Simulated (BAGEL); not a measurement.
# C3H7N (N-methylethenamine) at HF/6-31G(d) (density fitting with qzvpp-jkfit, spherical functions)

Aim: the energy change on altering one bond length of C3H7N (N-methylethenamine) at HF/6-31G* (density fitting with qzvpp-jkfit, spherical functions), from 2 runs. 

The results are computed with BAGEL 1.2.2.

## 1. The molecule

C3H7N: 11 atoms, total charge 0, spin state singlet. SMILES: `C=CNC`. Geometry: relaxed at PBE0-D4/def2-TZVP. This is one conformer, not always the lowest.

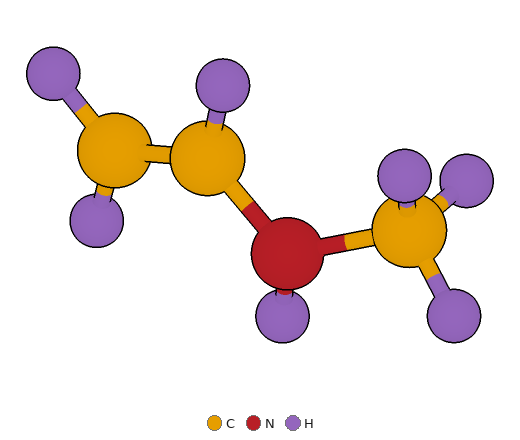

The structure, seen from a chosen angle (carbon amber, nitrogen red, hydrogen purple).

## 2. A single-point energy at HF/6-31G(d) (density fitting with qzvpp-jkfit, spherical functions)

input.json reads:

```json
{ "bagel" : [

{
  "title" : "molecule",
  "basis" : "6-31gs.json",
  "df_basis" : "qzvpp-jkfit",
  "angstrom" : "true",
  "geometry" : [
    { "atom" : "C", "xyz" : [      -1.283200,       1.433700,      -0.497200 ] },
    { "atom" : "C", "xyz" : [      -0.319500,       0.749300,       0.121900 ] },
    { "atom" : "N", "xyz" : [      -0.184000,      -0.617900,       0.181600 ] },
    { "atom" : "C", "xyz" : [       1.132200,      -1.190300,       0.320400 ] },
    { "atom" : "H", "xyz" : [      -2.054400,       0.942400,      -1.080700 ] },
    { "atom" : "H", "xyz" : [      -1.330100,       2.509400,      -0.406800 ] },
    { "atom" : "H", "xyz" : [       0.440100,       1.279900,       0.691900 ] },
    { "atom" : "H", "xyz" : [      -0.794000,      -1.121200,      -0.444300 ] },
    { "atom" : "H", "xyz" : [       1.758800,      -1.084500,      -0.576700 ] },
    { "atom" : "H", "xyz" : [       1.650800,      -0.705900,       1.150900 ] },
    { "atom" : "H", "xyz" : [       1.048800,      -2.251600,       0.559800 ] }
  ]
},

{ "title" : "hf" },

{ "title" : "print", "file" : "orbitals.molden", "orbitals" : "true" }

]}
```

The basis set 6-31G* is read from a file made from the Basis Set Exchange's data (not shown).

Started as:

```
$ BAGEL_NUM_THREADS=1 BAGEL input.json > input.out
```

The log of the run:

```text
* using 1 threads per process

  ===============================================================
  ===============================================================

  *** Geometry ***

  { "atom" : "C", "xyz" : [     -2.424897,      2.709300,     -0.939572 ] },
  { "atom" : "C", "xyz" : [     -0.603767,      1.415972,      0.230358 ] },
  { "atom" : "N", "xyz" : [     -0.347710,     -1.167662,      0.343174 ] },
  { "atom" : "C", "xyz" : [      2.139548,     -2.249341,      0.605468 ] },
  { "atom" : "H", "xyz" : [     -3.882253,      1.780878,     -2.042227 ] },
  { "atom" : "H", "xyz" : [     -2.513525,      4.742079,     -0.768741 ] },
  { "atom" : "H", "xyz" : [      0.831668,      2.418660,      1.307502 ] },
  { "atom" : "H", "xyz" : [     -1.500443,     -2.118761,     -0.839605 ] },
  { "atom" : "H", "xyz" : [      3.323650,     -2.049408,     -1.089805 ] },
  { "atom" : "H", "xyz" : [      3.119560,     -1.333958,      2.174886 ] },
  { "atom" : "H", "xyz" : [      1.981945,     -4.254907,      1.057869 ] },

  Number of auxiliary basis functions:      428

  Since a DF basis is specified, we compute 2- and 3-index integrals:
    o Being stored without compression. Storage requirement is 0.017 GB

  Number of basis functions:       70
  Number of electrons      :       32

    * METHOD: MOLECULE                             0.12

  *** RHF ***

  === Nuclear Repulsion ===
   119.8291160154

      * DIIS with orbital gradients will be used.

  === RHF iteration (6-31gs.json) ===
      0       -171.95026228          0.01880934           0.02
      1       -172.06581020          0.00777145           0.02
      2       -172.08608726          0.00229774           0.02
      3       -172.08792367          0.00052322           0.02
      4       -172.08804841          0.00012556           0.02
      5       -172.08805831          0.00003997           0.02
      6       -172.08805954          0.00002203           0.02
      7       -172.08805996          0.00000435           0.02
      8       -172.08805998          0.00000145           0.02
      9       -172.08805998          0.00000060           0.02
     10       -172.08805998          0.00000023           0.02
     11       -172.08805998          0.00000006           0.02
     12       -172.08805998          0.00000002           0.02
     13       -172.08805998          0.00000000           0.02
    * SCF iteration converged.

    * Permanent dipole moment:
           (   -0.400814,     0.398067,     0.141424) a.u.

    * METHOD: HF                                   0.39

    * METHOD: PRINT                                0.01

  ===============================================================
```

It took 0.66 s on 1 thread of Intel Xeon 6975P-C (Granite Rapids), shared host.

## 3. The distorted shape

job.json reads:

```json
{ "bagel": [

{
  "title": "molecule",
  "basis": "6-31gs.json",
  "df_basis": "qzvpp-jkfit",
  "angstrom": "true",
  "geometry": [
    { "atom": "C", "xyz": [      -0.897576,       1.679365,      -0.205432 ] },
    { "atom": "C", "xyz": [       0.066124,       0.994965,       0.413668 ] },
    { "atom": "N", "xyz": [       0.201624,      -0.372235,       0.473368 ] },
    { "atom": "C", "xyz": [       1.517824,      -0.944635,       0.612168 ] },
    { "atom": "H", "xyz": [      -2.054400,       0.942400,      -1.080700 ] },
    { "atom": "H", "xyz": [      -0.944476,       2.755065,      -0.115032 ] },
    { "atom": "H", "xyz": [       0.825724,       1.525565,       0.983668 ] },
    { "atom": "H", "xyz": [      -0.408376,      -0.875535,      -0.152532 ] },
    { "atom": "H", "xyz": [       2.144424,      -0.838835,      -0.284932 ] },
    { "atom": "H", "xyz": [       2.036424,      -0.460235,       1.442668 ] },
    { "atom": "H", "xyz": [       1.434424,      -2.005935,       0.851568 ] }
  ]
},

{
  "title": "hf"
},

{
  "title": "print",
  "file": "orbitals.molden",
  "orbitals": "true"
}

]}
```

The basis set 6-31G* is read from a file made from the Basis Set Exchange's data (not shown).

Started as:

```
$ BAGEL_NUM_THREADS=1 BAGEL job.json > job.out
```

The log of the run:

```text
* using 1 threads per process

  ===============================================================
  ===============================================================

  *** Geometry ***

  { "atom" : "C", "xyz" : [     -1.696173,      3.173540,     -0.388210 ] },
  { "atom" : "C", "xyz" : [      0.124956,      1.880211,      0.781719 ] },
  { "atom" : "N", "xyz" : [      0.381014,     -0.703422,      0.894536 ] },
  { "atom" : "C", "xyz" : [      2.868272,     -1.785101,      1.156830 ] },
  { "atom" : "H", "xyz" : [     -3.882253,      1.780878,     -2.042227 ] },
  { "atom" : "H", "xyz" : [     -1.784801,      5.206318,     -0.217379 ] },
  { "atom" : "H", "xyz" : [      1.560392,      2.882900,      1.858863 ] },
  { "atom" : "H", "xyz" : [     -0.771719,     -1.654521,     -0.288244 ] },
  { "atom" : "H", "xyz" : [      4.052374,     -1.585168,     -0.538443 ] },
  { "atom" : "H", "xyz" : [      3.848284,     -0.869718,      2.726247 ] },
  { "atom" : "H", "xyz" : [      2.710669,     -3.790668,      1.609230 ] },

  Number of auxiliary basis functions:      428

  Since a DF basis is specified, we compute 2- and 3-index integrals:
    o Being stored without compression. Storage requirement is 0.017 GB

  Number of basis functions:       70
  Number of electrons      :       32

    * METHOD: MOLECULE                             0.16

  *** RHF ***

  === Nuclear Repulsion ===
   118.2810385946

      * DIIS with orbital gradients will be used.

  === RHF iteration (6-31gs.json) ===
      0       -171.85060744          0.01924672           0.02
      1       -171.97107624          0.00861875           0.02
      2       -171.99645997          0.00230997           0.02
      3       -171.99851001          0.00061277           0.02
      4       -171.99866116          0.00012398           0.02
      5       -171.99867398          0.00004755           0.02
      6       -171.99867542          0.00001910           0.02
      7       -171.99867578          0.00000567           0.02
      8       -171.99867581          0.00000150           0.02
      9       -171.99867582          0.00000068           0.02
     10       -171.99867582          0.00000021           0.02
     11       -171.99867582          0.00000012           0.02
     12       -171.99867582          0.00000002           0.02
     13       -171.99867582          0.00000001           0.02
    * SCF iteration converged.

    * Permanent dipole moment:
           (   -0.612731,     0.311241,    -0.015091) a.u.

    * METHOD: HF                                   0.40

    * METHOD: PRINT                                0.01

  ===============================================================
```

Wall time 0.72 s (1 thread of Intel Xeon 6975P-C (Granite Rapids), shared host).

## 4. Outcome

Level: HF/6-31G* (density fitting with qzvpp-jkfit, spherical functions).

| quantity | value |
| --- | --- |
| first shape: total energy | -172.08806 Eh |
| first shape: dipole moment | 1.48 D |
| first shape: HOMO energy | -8.14 eV |
| first shape: LUMO energy | 5.67 eV |
| first shape: HOMO–LUMO gap | 13.81 eV |
| distorted shape: total energy | -171.99868 Eh |
| distorted shape: dipole moment | 1.75 D |
| distorted shape: HOMO energy | -8.38 eV |
| distorted shape: LUMO energy | 4.46 eV |
| distorted shape: HOMO–LUMO gap | 12.84 eV |
| energy change with the C1–H5 bond stretched from 1.085 to 1.627 Å | 2.432 eV |

**Reading.** With the C1–H5 bond stretched from 1.085 to 1.627 Å the energy rises by 2.43 eV (235 kJ/mol). The first shape isn't relaxed at this level, so the change isn't measured from a minimum.
